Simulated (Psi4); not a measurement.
# GeNH4Cl (SMILES [NH2][GeH2][Cl]) at HF/3-21G

What is the vertical ionisation energy of GeNH4Cl at HF/3-21G? 

The results are computed with Psi4 1.11.

1 further run of the same task is left out (set aside as unsound or not needed).

**1. The system as given**

The species is GeNH4Cl (7 atoms), meant as a singlet with charge 0. As SMILES, `[NH2][GeH2][Cl]`. The shape is that of a PBE0-D4/def2-TZVP optimisation. This is one conformer, not always the lowest.

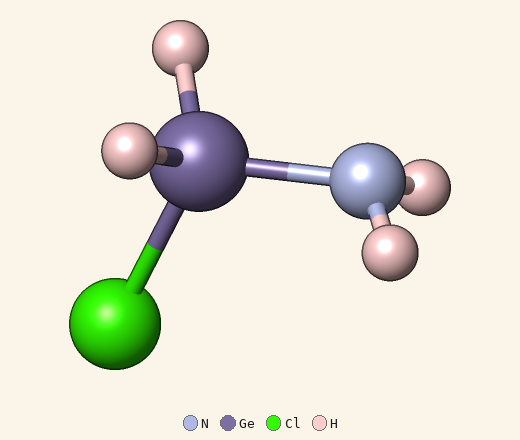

The structure, seen from a chosen angle (nitrogen light blue, germanium purple, chlorine green, hydrogen pink).

**2. The energy at HF/3-21G**

File calc.inp:

```
memory 1600 MB

molecule mol {
  N
  Ge 1 1.817825
  Cl 2 2.17566 1 112.79902
  H 1 1.01041 2 114.97642 3 63.95289
  H 1 1.010337 4 109.06445 2 130.83004
  H 2 1.529861 1 108.67206 5 179.00947
  H 2 1.529784 6 115.10104 1 122.11281
  symmetry c1
  no_reorient
  no_com
}

set {
  basis 3-21G
  puream true
  e_convergence 1e-09
  d_convergence 1e-08
  scf_type pk
}

energy_value, wavefunction = energy('hf', return_wfn=True)
oeprop(wavefunction, 'QUADRUPOLE', 'LOWDIN_CHARGES', 'WIBERG_LOWDIN_INDICES')
print_variables()
```

Started as:

```console
$ psi4 -i calc.inp -o calc.out -n 1
```

calc.out:

```text
[...]
  Running in c1 symmetry.
[...]
  Nuclear repulsion =  274.823488918745738
[...]
  Multiplicity = 1
[...]
  Nalpha       = 30
  Nbeta        = 30
[...]
    Number of basis functions: 52
[...]
   @RHF iter   1: -2578.79616134895696   -4.00000e+00   1.49401e-02 DIIS/ADIIS
[...]
   @RHF iter  11: -2579.16583923254802   -2.27374e-12   3.83329e-09 DIIS
[...]
    Orbital Energies [Eh]
    ---------------------
    Doubly Occupied:
       1A   -402.767037     2A   -104.081733     3A    -51.991782
       4A    -46.004038     5A    -46.003271     6A    -46.003224
       7A    -15.485208     8A    -10.476062     9A     -7.939182
      10A     -7.935723    11A     -7.935662    12A     -7.211331
      13A     -5.166847    14A     -5.163792    15A     -5.163630
      16A     -1.616966    17A     -1.615485    18A     -1.613336
      19A     -1.610568    20A     -1.610173    21A     -1.151101
      22A     -1.079147    23A     -0.736949    24A     -0.667267
      25A     -0.551939    26A     -0.520029    27A     -0.510154
      28A     -0.451521    29A     -0.439719    30A     -0.415978
[...]
  @RHF Final Energy: -2579.16583923254802
   => Energetics <=
    Nuclear Repulsion Energy =            274.8234889187457384
    One-Electron Energy =               -4140.1409454976255802
    Two-Electron Energy =                1286.1516173463319319
    Total Energy =                      -2579.1658392325480236
[...]
 Multipole Moments:
 ------------------------------------------------------------------------------------
     Multipole            Electronic (a.u.)      Nuclear  (a.u.)        Total (a.u.)
 ------------------------------------------------------------------------------------
 L = 1.  Multiply by 2.5417464519 to convert [e a0] to [Debye]
 Dipole X            :          0.0002722           -0.0001426            0.0001296
 Dipole Y            :          1.9354041           -1.2716130            0.6637911
 Dipole Z            :          3.3015758           -4.0310629           -0.7294871
 Magnitude           :                                                    0.9862911
 L = 2.  Multiply by 1.3450342976 to convert [e a0^2] to [Debye ang]
 Quadrupole XX       :        -44.2812411           16.7392639          -27.5419772
 Quadrupole XY       :          0.0004650           -0.0000689            0.0003961
[...]
```

Run time: 1.6 s. Hardware: 1 thread of Intel Xeon 6975P-C (Granite Rapids), shared host; peak memory 0.21 GiB.

**3. The doublet cation: energy and forces at UHF/3-21G**

File clgeh4n.py:

```python
import psi4

psi4.set_memory('1600 MB')
psi4.set_num_threads(1)
psi4.set_output_file('run.log', False)

geom = psi4.geometry("""
1 2
N     -0.792900     0.515500    -0.722700
Ge     0.579900     0.003300     0.353200
Cl     0.394500    -2.054600     1.034500
H     -1.700900     0.526800    -0.279600
H     -0.858900     0.014700    -1.597700
H      0.559300     0.864900     1.617200
H      1.880200     0.061300    -0.450600
symmetry c1
""")

options = {'basis': '3-21G', 'reference': 'uhf', 'puream': True, 'e_convergence': 1e-09, 'd_convergence': 1e-08, 'scf_type': 'pk', 'maxiter': 100}
psi4.set_options(options)

e = psi4.gradient("hf")
print('gradient / Eh bohr^-1')
print(e.np.round(6))
```

Started as:

```console
$ python clgeh4n.py
```

run.log, shortened:

```text
[...]
  Running in c1 symmetry.
[...]
  Nuclear repulsion =  274.823479780225739
[...]
  Multiplicity = 2
[...]
  Nalpha       = 30
  Nbeta        = 29
[...]
    Number of basis functions: 52
[...]
   @UHF iter   1: -2578.45397885284365   -3.65782e+00   1.54239e-02 ADIIS/DIIS
[...]
   @UHF iter  16: -2578.83338884981640   -4.54747e-13   3.43351e-09 DIIS
[...]
   @S^2 Observed:                7.617546282E-01
[...]
  @UHF Final Energy: -2578.83338884981640
   => Energetics <=
    Nuclear Repulsion Energy =            274.8234797802257390
    One-Electron Energy =               -4125.8718273012818827
    Two-Electron Energy =                1272.2149586712400833
    Total Energy =                      -2578.8333888498164015
  UHF NO Occupations:
  HONO-2 :   28  A 1.9987381
  HONO-1 :   29  A 1.9975198
[...]
 Multipole Moments:
 ------------------------------------------------------------------------------------
     Multipole            Electronic (a.u.)      Nuclear  (a.u.)        Total (a.u.)
 ------------------------------------------------------------------------------------
 L = 1.  Multiply by 2.5417464519 to convert [e a0] to [Debye]
 Dipole X            :          1.8612387           -3.5654866           -1.7042478
 Dipole Y            :          2.0158599           -0.0182592            1.9976007
 Dipole Z            :          0.4051880           -2.2701227           -1.8649347
 Magnitude           :                                                    3.2206910
[...]
  -Total Gradient:
     Atom            X                  Y                   Z
    ------   -----------------  -----------------  -----------------
       1        0.044371154887     0.038734282933     0.013231672985
       2       -0.091885913370    -0.010826429469    -0.054520062895
       3        0.012673698234     0.009498039110     0.004404756563
       4        0.015835434715    -0.021986736684     0.001268133729
       5        0.001591702174    -0.013289283840     0.023635055554
       6        0.006843264450     0.000075844214     0.008914885262
       7        0.010570658935    -0.002205716143     0.003065558796
[...]
```

Standard output:

```text
gradient / Eh bohr^-1
[[ 4.4371e-02  3.8734e-02  1.3232e-02]
 [-9.1886e-02 -1.0826e-02 -5.4520e-02]
 [ 1.2674e-02  9.4980e-03  4.4050e-03]
 [ 1.5835e-02 -2.1987e-02  1.2680e-03]
 [ 1.5920e-03 -1.3289e-02  2.3635e-02]
 [ 6.8430e-03  7.6000e-05  8.9150e-03]
 [ 1.0571e-02 -2.2060e-03  3.0660e-03]]
```

It took 1.9 s on 1 thread of Intel Xeon 6975P-C (Granite Rapids), shared host; peak memory 0.21 GiB.

**4. Outcome**

Level: HF/3-21G.

| quantity | value |
| --- | --- |
| singlet GeNH4Cl: total energy | -2579.16584 Eh |
| singlet GeNH4Cl: dipole moment | 2.51 D |
| singlet GeNH4Cl: HOMO energy | -11.32 eV |
| singlet GeNH4Cl: LUMO energy | 3.86 eV |
| singlet GeNH4Cl: HOMO–LUMO gap | 15.18 eV |
| doublet cation: total energy | -2578.83339 Eh |
| doublet cation: HOMO energy (highest over α and β) | -17.07 eV |
| doublet cation: LUMO energy (lowest over α and β) | -7.14 eV |
| doublet cation: ⟨S²⟩ | 0.762 |
| doublet cation: largest force on an atom | 5.522 eV/Å |
| vertical ionisation energy (to the doublet cation) | 9.046 eV |

In words: The vertical ionisation energy comes to 9.05 eV (873 kJ/mol). The negative HOMO energy of the first species, 11.32 eV, lies 2.27 eV above that difference.
